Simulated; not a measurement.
## Single-point calculation of Al2O2F

- system: Al2O2F (slab, 5 atoms in the cell)
- method: DFT PBE+D3(BJ), scalar-relativistic, plane waves, PAW, PAW set soft_1, spin-polarised

Figures and captions count atoms from 1; the log counts them from 0 in places.

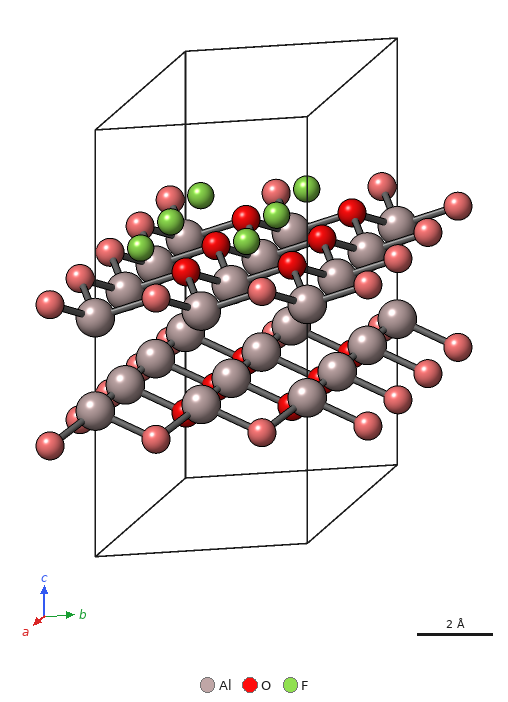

*The input geometry (ball-and-stick view of the 3 × 2 repeat of the cell, with the vacuum cut short, seen slightly off an axis; neighbours outside the cell are drawn fainter). An atom can appear more than once, as a periodic image.*

## The input
```yaml
crystal:
  lattice:
    - [2.9513112036, 0.0, 0.0]
    - [-1.4756556018, 2.5559104768, 0.0]
    - [0.0, 0.0, 20.9406266152]
  atoms:
    - { symbol: Al, position: [0.0, 0.0, 0.3473633785] }
    - { symbol: Al, position: [0.0, 0.0, 0.2228500557] }
    - { symbol: O, position: [0.3333333333, 0.6666666667, 0.3791971826] }
    - { symbol: O, position: [0.3333333333, 0.6666666667, 0.1910162515] }
    - { symbol: F, position: [0.6666666667, 0.3333333333, 0.4255186236], spin: 1.0 }
basis:
  ecutwfc: 420
kpoints:
  mp_grid: { grid: [9, 9, 1] }
hamiltonian:
  xc: pbe
  pseudopotentials: { kind: paw, paw: { folder: soft_1 } }
  dispersion: d3bj
scf:
  occupations: { method: gaussian, width: 0.05 }
output:
  forces: true
  eigenvalues: true
  populations: true
magnetization:
  spin_polarized: true
efield:
  axis: 3
  dipole_correction: true
  ramp_width: 0.04
```

Launched with:
```bash
dft run input.yaml --threads 1 --pin off --max-ram 3072MiB --backend cpu --events-out ev --progress --plain --runs-dir out
```

## The program's output
```
Engine: dft, aarch64-unknown-linux-gnu
Pseudopotentials: kind: paw
Pseudopotential: Al, paw, valence charge 3, recommended cutoff 420 eV (normal), [file]
Pseudopotential: O, paw, valence charge 6, recommended cutoff 420 eV (normal), [file]
Pseudopotential: F, paw, valence charge 7, recommended cutoff 420 eV (normal), [file]
Functional definition: PBE
  parameter kappa = 0.804
  parameter beta = 0.06672455060314922
  exchange = pbe_x(kappa = kappa, mu = beta*pi^2/3)
  correlation = pbe_c(beta = beta)
Crystal: 5 atoms, lattice volume = 157.961 Å³
Basis set: ecut = 420 eV, 3021 PW (Γ), exchange–correlation on 40×40×288 points (8 copies of the dense FFT grid, shifted against one another)
Bands: 18, of which v1, the nominal top of the filled ones, is band 13 counted from 1 (12 counted from 0)
Symmetry: 6 space group operations
k-points: 12 of 81 (time reversal used)
Non-local potential: Al, projectors of the file, l = 0: 2, l = 1: 2, l = 2: 1
Non-local potential: O, projectors of the file, l = 0: 2, l = 1: 2, l = 2: 1
Non-local potential: F, projectors of the file, l = 0: 2, l = 1: 2, l = 2: 1
PAW form: soft (Blöchl's): semilocal exchange-correlation on the pseudo side does not see the compensation charge
PAW one-centre angular grid: Al, 110 points (default); XC on 64 Gauss nodes
PAW one-centre angular grid: O, 110 points (default); XC on 64 Gauss nodes
PAW one-centre angular grid: F, 110 points (default); XC on 64 Gauss nodes
Initial density: superposition of atomic densities (neutral atoms: chi_scale 0, normalization atom)
Starting moments: Σ|m| = 1 μB on 1 of 5 sites
Initial wavefunctions: pseudopotential atomic-orbital guess
Functional: x = pbe(κ = 0.804, μ = 0.2195149727645171), c = pbe(β = 0.06672455060314922)
SCF iter   1: F=—  HF=-3022.441170 eV  |F-HF|=—  |Δ(HF+E_count)|=         —  Δρ=7.03e-2 (↑4.56e-2 ↓7.03e-2)  dr2=3.21e1  dr2_m=1.10e0  M=0.069 μB ∫|m|=0.174 μB  β_m=0.30  ethr=3.10e-3  p=-0.000 e·Å  D=-5.87e-7 V/Å  ΔV_dip=0.00 eV  dr2_dipole=3.72e0  V_vac-E_F(+/−)=8.88/8.88 eV  ⟨swp⟩=10.1  Hψ=3188  notcnv=0
efield: sawtooth ramp at fractional position 0.7883 (placed from the atoms, in the widest stretch of the axis that holds none; the zero of the levels goes with the place), width 0.0400; the density the first Hamiltonian is built on has a dipole p = -0.000 e·Å; the dipole correction subtracts the counter field D = -5.87e-7 V/Å, which shifts the + side's vacuum level by +0.00 eV against the − side's; the planar-averaged density in the ramp window peaks in size at 1.3e-6 e/Å³
preconditioner: auto → none  [insulator: Δε(μ)=0.088 eV  Ē_g=15.116 eV  σ=0.050 eV  W_gap=0.78  n_scr=12 (ndim 8)  ℏωp=14.4 eV  f_vac=0.615  D(μ)=1.39/eV (n_scr^D=8)  ε∞_Penn≈1.9]
SCF iter   2: F=—  HF=-3061.176797 eV  |F-HF|=—  |Δ(HF+E_count)|=    3.87e1  Δρ=1.88e-1 (↑1.88e-1 ↓1.49e-1)  dr2=1.18e3  dr2_m=6.53e-1  M=0.144 μB ∫|m|=0.180 μB  β_m=0.30  ethr=3.10e-3  p=-0.764 e·Å  D=-8.76e-1 V/Å  ΔV_dip=18.34 eV  dr2_dipole=5.19e2  V_vac-E_F(+/−)=15.99/-2.34 eV  ⟨swp⟩=10.7  Hψ=2441  notcnv=0  defer=42  κ⁻¹=1.0e0(r=1)
preconditioner: auto → LDOS  [metal: Δε(μ)=0.045 eV  Ē_g=11.179 eV  σ=0.050 eV  W_gap=0.42  n_scr=12 (ndim 8)  ℏωp=14.2 eV  f_vac=0.621  D(μ)=4.24/eV (n_scr^D=14)]
spin=Collinear: LDOS preconditioning applied to the charge; magnetization (m = ρ↑ − ρ↓) channel mixes plain (no charge-response kernel on spin).
SCF iter   3: F=—  HF=-3019.565610 eV  |F-HF|=—  |Δ(HF+E_count)|=    4.16e1  Δρ=3.87e-2 (↑3.03e-2 ↓3.87e-2)  dr2=1.28e1  dr2_m=2.13e-1  M=0.124 μB ∫|m|=0.176 μB  β_m=0.30  ethr=3.10e-3  p=-0.047 e·Å  D=-5.35e-2 V/Å  ΔV_dip=1.12 eV  dr2_dipole=1.56e0  V_vac-E_F(+/−)=9.70/8.58 eV  ⟨swp⟩=5.0  Hψ=1823  notcnv=0  defer=23  κ⁻¹=2.6e-4(r=2)
SCF iter   4: F=—  HF=-3018.270147 eV  |F-HF|=—  |Δ(HF+E_count)|=    1.30e0  Δρ=3.51e-2 (↑1.45e-2 ↓3.51e-2)  dr2=7.47e0  dr2_m=3.09e-1  M=1.000 μB ∫|m|=1.009 μB  β_m=1.00  ethr=3.10e-3  p=-0.177 e·Å  D=-2.03e-1 V/Å  ΔV_dip=4.26 eV  dr2_dipole=1.21e0  V_vac-E_F(+/−)=9.59/5.33 eV  ⟨swp⟩=3.5  Hψ=1175  notcnv=0  defer=28  κ⁻¹=3.6e-5(r=3)
SCF iter   5: F=—  HF=-3017.931389 eV  |F-HF|=—  |Δ(HF+E_count)|=   3.39e-1  Δρ=1.61e-2 (↑1.57e-2 ↓1.61e-2)  dr2=3.32e0  dr2_m=5.76e-3  M=1.000 μB ∫|m|=1.025 μB  β_m=0.30  ethr=3.10e-3  p=-0.216 e·Å  D=-2.48e-1 V/Å  ΔV_dip=5.19 eV  dr2_dipole=6.08e-1  V_vac-E_F(+/−)=9.38/4.19 eV  ⟨swp⟩=3.2  Hψ=918  notcnv=0  defer=24  κ⁻¹=3.5e-5(r=4)
SCF iter   6: F=—  HF=-3017.819901 eV  |F-HF|=—  |Δ(HF+E_count)|=   1.11e-1  Δρ=1.26e-2 (↑1.26e-2 ↓8.89e-3)  dr2=1.39e0  dr2_m=1.01e-2  M=1.000 μB ∫|m|=1.021 μB  β_m=1.20  ethr=3.10e-3  p=-0.247 e·Å  D=-2.83e-1 V/Å  ΔV_dip=5.92 eV  dr2_dipole=3.03e-1  V_vac-E_F(+/−)=9.23/3.31 eV  ⟨swp⟩=2.7  Hψ=655  notcnv=0  defer=24
Mixer restart at iter 6: flushing history
spin-set hold released at iteration 6 (site moments contracting): the magnetisation degrees of freedom join the quasi-Newton model from the next iteration; the mixer history was flushed
SCF iter   7: F=—  HF=-3017.808729 eV  |F-HF|=—  |Δ(HF+E_count)|=   1.12e-2  Δρ=8.87e-3 (↑8.87e-3 ↓6.29e-3)  dr2=6.16e-1  dr2_m=3.06e-3  M=0.991 μB ∫|m|=1.018 μB  β_m=0.50  ethr=3.10e-3  p=-0.218 e·Å  D=-2.50e-1 V/Å  ΔV_dip=5.24 eV  dr2_dipole=1.00e-1  V_vac-E_F(+/−)=9.25/4.01 eV  ⟨swp⟩=1.8  Hψ=585  notcnv=0  defer=27
density mixer auto → msr1: a metal under ldos (density of states about μ 1.28 of a free-electron gas's, 12 screened modes)
SCF iter   8: F=—  HF=-3017.811605 eV  |F-HF|=—  |Δ(HF+E_count)|=   2.88e-3  Δρ=4.21e-3 (↑4.21e-3 ↓3.16e-3)  dr2=1.10e-1  dr2_m=4.11e-3  M=0.951 μB ∫|m|=0.989 μB  β_m=0.75  ethr=2.46e-3  p=-0.187 e·Å  D=-2.14e-1 V/Å  ΔV_dip=4.47 eV  dr2_dipole=6.24e-4  V_vac-E_F(+/−)=9.27/4.80 eV  ⟨swp⟩=2.1  Hψ=583  notcnv=0  defer=27
SCF iter   9: F=—  HF=-3017.809242 eV  |F-HF|=—  |Δ(HF+E_count)|=   2.36e-3  Δρ=3.52e-3 (↑2.28e-3 ↓3.52e-3)  dr2=7.99e-2  dr2_m=1.83e-3  M=0.952 μB ∫|m|=0.983 μB  β_m=0.67  ethr=4.41e-4  p=-0.190 e·Å  D=-2.18e-1 V/Å  ΔV_dip=4.56 eV  dr2_dipole=6.67e-3  V_vac-E_F(+/−)=9.35/4.78 eV  ⟨swp⟩=2.9  Hψ=750  notcnv=0  defer=29
SCF iter  10: F=—  HF=-3017.805050 eV  |F-HF|=—  |Δ(HF+E_count)|=   4.19e-3  Δρ=2.56e-3 (↑1.65e-3 ↓2.56e-3)  dr2=3.59e-2  dr2_m=1.04e-3  M=0.950 μB ∫|m|=0.982 μB  β_m=0.84  ethr=3.20e-4  p=-0.192 e·Å  D=-2.20e-1 V/Å  ΔV_dip=4.61 eV  dr2_dipole=2.88e-3  V_vac-E_F(+/−)=9.34/4.73 eV  ⟨swp⟩=1.9  Hψ=523  notcnv=0  defer=29
SCF iter  11: F=—  HF=-3017.801838 eV  |F-HF|=—  |Δ(HF+E_count)|=   3.21e-3  Δρ=9.06e-4 (↑8.48e-4 ↓9.06e-4)  dr2=5.25e-3  dr2_m=1.92e-5  M=0.948 μB ∫|m|=0.981 μB  β_m=0.86  ethr=1.44e-4  p=-0.190 e·Å  D=-2.17e-1 V/Å  ΔV_dip=4.55 eV  dr2_dipole=5.98e-5  V_vac-E_F(+/−)=9.30/4.75 eV  ⟨swp⟩=2.0  Hψ=503  notcnv=0  defer=29
SCF iter  12: F=—  HF=-3017.801419 eV  |F-HF|=—  |Δ(HF+E_count)|=   4.19e-4  Δρ=2.14e-4 (↑1.63e-4 ↓2.14e-4)  dr2=9.35e-5  dr2_m=2.71e-5  M=0.946 μB ∫|m|=0.978 μB  β_m=0.92  ethr=2.10e-5  p=-0.191 e·Å  D=-2.19e-1 V/Å  ΔV_dip=4.59 eV  dr2_dipole=1.13e-6  V_vac-E_F(+/−)=9.29/4.69 eV  ⟨swp⟩=2.4  Hψ=696  notcnv=0  defer=29
SCF iter  13: F=—  HF=-3017.801513 eV  |F-HF|=—  |Δ(HF+E_count)|=   9.40e-5  Δρ=8.82e-5 (↑8.55e-5 ↓8.82e-5)  dr2=2.95e-5  dr2_m=3.74e-6  M=0.945 μB ∫|m|=0.976 μB  β_m=0.82  ethr=3.74e-7  p=-0.190 e·Å  D=-2.18e-1 V/Å  ΔV_dip=4.57 eV  dr2_dipole=2.88e-6  V_vac-E_F(+/−)=9.29/4.72 eV  ⟨swp⟩=2.8  Hψ=914  notcnv=0  defer=29
SCF iter  14: F=—  HF=-3017.801513 eV  |F-HF|=—  |Δ(HF+E_count)|=   5.35e-7  Δρ=2.80e-5 (↑2.42e-5 ↓2.80e-5)  dr2=2.41e-6  dr2_m=2.77e-7  M=0.945 μB ∫|m|=0.976 μB  β_m=0.78  ethr=1.18e-7  p=-0.191 e·Å  D=-2.18e-1 V/Å  ΔV_dip=4.57 eV  dr2_dipole=1.37e-7  V_vac-E_F(+/−)=9.29/4.71 eV  ⟨swp⟩=2.1  Hψ=706  notcnv=0  defer=29
SCF iter  15: F=—  HF=-3017.801513 eV  |F-HF|=—  |Δ(HF+E_count)|=   4.07e-8  Δρ=1.07e-5 (↑4.58e-6 ↓1.07e-5)  dr2=4.22e-7  dr2_m=4.12e-8  M=0.945 μB ∫|m|=0.976 μB  β_m=0.80  ethr=9.66e-9  p=-0.191 e·Å  D=-2.18e-1 V/Å  ΔV_dip=4.57 eV  dr2_dipole=7.77e-8  V_vac-E_F(+/−)=9.29/4.71 eV  ⟨swp⟩=2.5  Hψ=700  notcnv=0  defer=29
SCF iter  16: F=—  HF=-3017.801513 eV  |F-HF|=—  |Δ(HF+E_count)|=   1.17e-7  Δρ=1.55e-6 (↑1.55e-6 ↓1.39e-6)  dr2=3.36e-9  dr2_m=2.12e-9  M=0.945 μB ∫|m|=0.976 μB  β_m=0.82  ethr=4.00e-10  p=-0.191 e·Å  D=-2.18e-1 V/Å  ΔV_dip=4.57 eV  dr2_dipole=1.19e-11  V_vac-E_F(+/−)=9.29/4.71 eV  ⟨swp⟩=14.5  Hψ=3047  notcnv=0
SCF iter  17: F=-3017.801513 eV  HF=-3017.801513 eV  |F-HF|=2.68e-9  |Δ(HF+E_count)|=   5.11e-8  Δρ=5.24e-7 (↑4.29e-7 ↓5.24e-7)  dr2=2.82e-10  dr2_m=2.29e-10  M=0.945 μB ∫|m|=0.976 μB  ethr=1.34e-11  p=-0.191 e·Å  D=-2.18e-1 V/Å  ΔV_dip=4.57 eV  dr2_dipole=1.85e-12  V_vac-E_F(+/−)=9.29/4.71 eV  ⟨swp⟩=5.8  Hψ=1538  notcnv=0
SCF 1 converged in 17 iterations: F = -3017.801513 eV  dr2 = 2.82e-10
  greatest PAW one-centre occupation: 0.944 electrons in one spin orbital (limit 2), on the F atom at site 4 (counted from 0), in its partial waves of l = 0
```

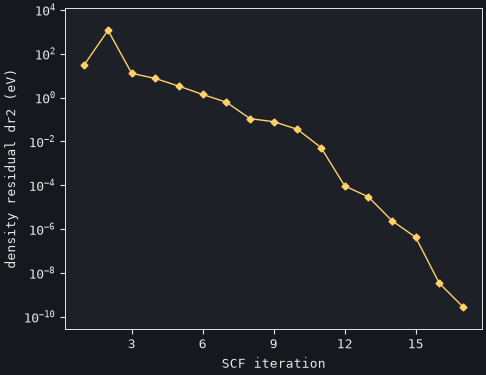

*Convergence of the self-consistent field: density residual dr2 against the SCF iteration.*

The residual comes down, with one marked jump up, by a factor of about 40, at step 2.

```
SCF converged after 17 iterations
Magnetization: 0.9446 μB (12.9723 up, 12.0277 down)
Absolute magnetization: 0.9782 μB (∫|ρ↑−ρ↓|, with the PAW one-centre terms)
Spin contamination: 0.0058 ħ² per cell (⟨S²⟩ above its minimum at these occupations)
Per-site moments (μB) at R_I (Å): [(0.004909829249883341, 0.7547504025216322), (0.018061815678640708, 0.7547504028363433), (0.2537581428656842, 0.7547504025216322), (0.02768429802731577, 0.7547504028363433), (0.44673602746551644, 0.8087853961919635)]
Free energy (F): -3017.801513 eV
Harris-Foulkes:  -3017.801513 eV  (|F-HF|=2.68e-9)
Internal energy: -3017.797321 eV  (E = F + TS)
E sigma→0 (E₀):  -3017.799417 eV
Entropy (-TS):   -0.004192 eV (-0.838 meV/atom)
Fermi energy:    -2.372586 eV
Dipole field:    D = -0.218442 V/Å  (p = -0.190689 e·Å, saw-weighted, corrected)
Work function:   Φ+ = 9.2880 eV   Φ− = 4.7137 eV
Levels:          The Fermi level and band energies are counted from a zero that moves with the ramp; work functions are not
--- Per-component energies (eV) ---
  E_band       = -257.316552
  E_kinetic    = 590.576499
  E_local      = -13212.318780  (includes V_loc(G=0)·N_el)
  E_nonlocal   = 213.173187
  E_hartree    = 6329.276107
  E_xc         = -297.655969
  E_vxc        = -342.616599  (∫ρ·V_xc dr)
  E_paw        = -1469.442100  (= ΣΔE_a)
  E_vpaw       = -166.574232  (= ΣTr[D̂ρ^β])
  E_aug_tail   = 0.002216  (compensation charges beyond the density's cutoff)
  E_efield     = 0.020827  (sawtooth field / dipole correction)
  E_vefield    = 1.889063  (∫n·V_field dr)
  E_ewald      = 4829.252095
  E_disp       = -0.681403  (pairwise vdW)
  E_smearing   = -0.004192  (= −TS)
  E_closure    = 0.000000  (closes the sum)
  Σ components = -3017.801513   (vs F -3017.801513, Δ=0.00e0)
--- Forces (eV/Å), atoms counted from 1 ---
  atom   1  Al     0.00000000    -0.00000000     2.85044124
  atom   2  Al     0.00000000    -0.00000000    -0.25369980
  atom   3  O     -0.00000000     0.00000000    -6.42252517
  atom   4  O      0.00000000     0.00000000    -0.03225977
  atom   5  F      0.00000000     0.00000000     3.85804822
  max |Σ_I F_I| component: 4.72e-6 eV/Å
--- Band table (eV; the first three rows and the last of 24) ---
  k-point 0 ↑: bands = ["-25.1732", "-23.2620", "-20.5500", "-9.9589", "-7.3325", "-7.1939", "-7.1939", "-6.6511", "-6.6511", "-4.9951", "-4.2782", "-3.8480", "-3.8480", "0.0531", "2.1483", "3.3922", "4.1483", "5.9404"]
  k-point 1 ↑: bands = ["-25.0618", "-23.1670", "-20.5869", "-9.8357", "-7.7254", "-7.6391", "-7.2783", "-6.8357", "-6.7389", "-4.9614", "-4.2162", "-3.7171", "-3.5797", "0.5222", "2.3916", "3.6255", "4.4706", "6.0033"]
  k-point 2 ↑: bands = ["-24.7551", "-22.9148", "-20.7086", "-9.6883", "-8.7427", "-8.1674", "-7.4834", "-7.2317", "-6.8463", "-5.0944", "-3.8847", "-3.4610", "-3.0758", "1.4716", "2.9586", "3.5934", "4.3755", "5.4570"]
  k-point 11 ↓: bands = ["-22.9861", "-22.1906", "-20.8114", "-9.8015", "-9.7686", "-9.3831", "-8.3786", "-7.1068", "-6.7158", "-3.2981", "-2.7193", "-2.0841", "-1.6505", "-0.6968", "2.3079", "3.7941", "6.1121", "6.3559"]
--- Löwdin populations: 5 sites ---
  site symbol       q [e]    m [muB]
     0     Al      2.0708     0.0204
     1     Al      2.0561     0.1184
     2      O      6.5779     0.2926
     3      O      6.8141     0.0299
     4      F      7.2590     0.4775
  spilling = 0.008880 (of n_electrons = 25.000000)
```

## File populations.tsv
```
# site	symbol	l	j	q_up	q_dn
# orbitals = lowdin
# n_electrons = 25.000000
# spilling = 0.008880
0	Al	0_3S	-	0.315237	0.318966
0	Al	1_3P	-	0.730365	0.706263
1	Al	0_3S	-	0.353110	0.302402
1	Al	1_3P	-	0.734138	0.666436
2	O	0_2S	-	0.870348	0.848857
2	O	1_2P	-	2.564895	2.293836
3	O	0_2S	-	0.828187	0.827516
3	O	1_2P	-	2.593822	2.564623
4	F	0_2S	-	0.966625	0.964624
4	F	1_2P	-	2.901622	2.426128
```

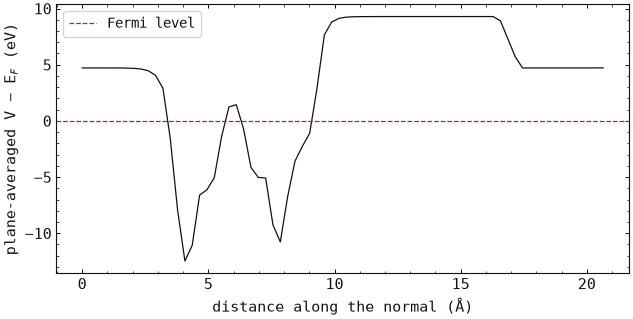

*Plane average of the electrostatic potential energy of an electron across the cell, from the Fermi level.*

The vacuum level lies 9.29 eV above the Fermi level on the upper side and 4.71 eV on the lower.

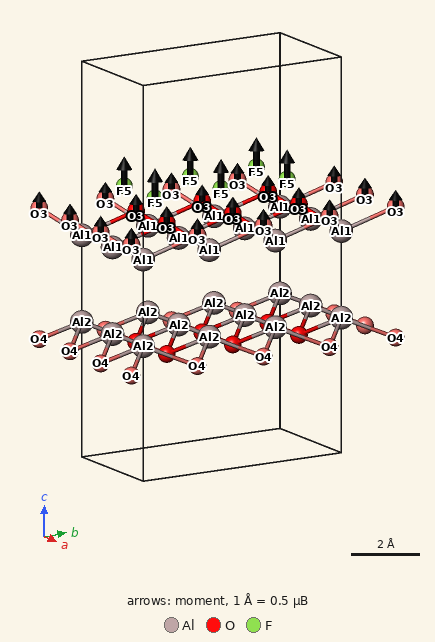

*Magnetic moments of the sites as black arrows (ball-and-stick view of the 2 × 3 repeat of the cell, with the vacuum cut short, seen slightly off an axis; neighbours outside the cell are drawn fainter; atoms are numbered from 1 in the order of the input); small moments hardly show. The run is collinear, so the axis drawn is arbitrary.*

Site moments: F5 (0.45 μB); O3 (0.25 μB). They are counted near the atoms and needn't add up to the moment of the cell.

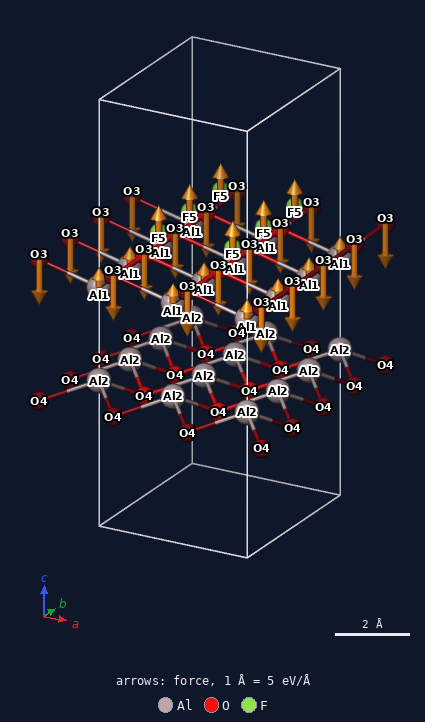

*Forces on the atoms as orange arrows (ball-and-stick view of the 2 × 3 repeat of the cell, with the vacuum cut short, seen slightly off an axis; neighbours outside the cell are drawn fainter; atoms are numbered from 1 in the order of the input); the smallest are left out.*

The largest act on O3 (6.42 eV/Å); F5 (3.86 eV/Å); Al1 (2.85 eV/Å). The geometry is not a stationary point of this energy.

## Summary

```json
{"quantity": "outcome", "value": "converged"}
{"quantity": "electrons treated", "value": "25"}
{"quantity": "free energy", "value": "−3017.8015 eV"}
{"quantity": "work function, top face", "value": "9.29 eV"}
{"quantity": "work function, bottom face", "value": "4.71 eV"}
{"quantity": "Fermi energy", "value": "−2.373 eV"}
{"quantity": "gap on the k-point mesh", "value": "none (metallic)"}
{"quantity": "net moment of the cell", "value": "0.94 μB"}
{"quantity": "integrated absolute moment", "value": "0.98 μB"}
{"quantity": "work function (upper face)", "value": "9.29 eV"}
{"quantity": "largest force (length of the vector)", "value": "6.423 eV/Å"}
{"quantity": "hardware", "value": "1 thread of Arm Neoverse V2, 24 GiB of memory available, shared host"}
{"quantity": "wall time", "value": "13 s"}
{"quantity": "peak memory", "value": "0.36 GiB"}
```
